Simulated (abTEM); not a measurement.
# Simulated microscope pictures of NbRh₃ along [001]

NbRh₃, cubic, space group Pm3̄m (No. 221); a = 3.898 Å. Multislice simulation (abTEM) with 100 keV electrons focused to a probe of 18 mrad half-angle, through 39 Å of crystal along [001], averaged over 2 snapshots of vibrating atoms. The potential is that of free atoms plus the change by bonding from a PBE density from GPAW (a 450 eV cutoff and 6 × 6 × 6 k-points). The annular bright-field detector collects from 9 to 18 mrad.

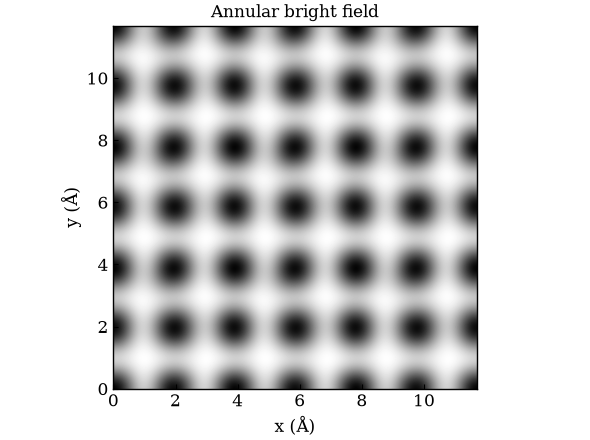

In the annular bright field atoms are dark: the Nb column lies about 65 % under the open gap and Rh about 63 %.

Whether NbRh₃ takes this structure at room conditions isn't tested here.

The run (abTEM, STEM image, NbRh3) took 12 s on 1 thread of Arm Neoverse N1, shared host.
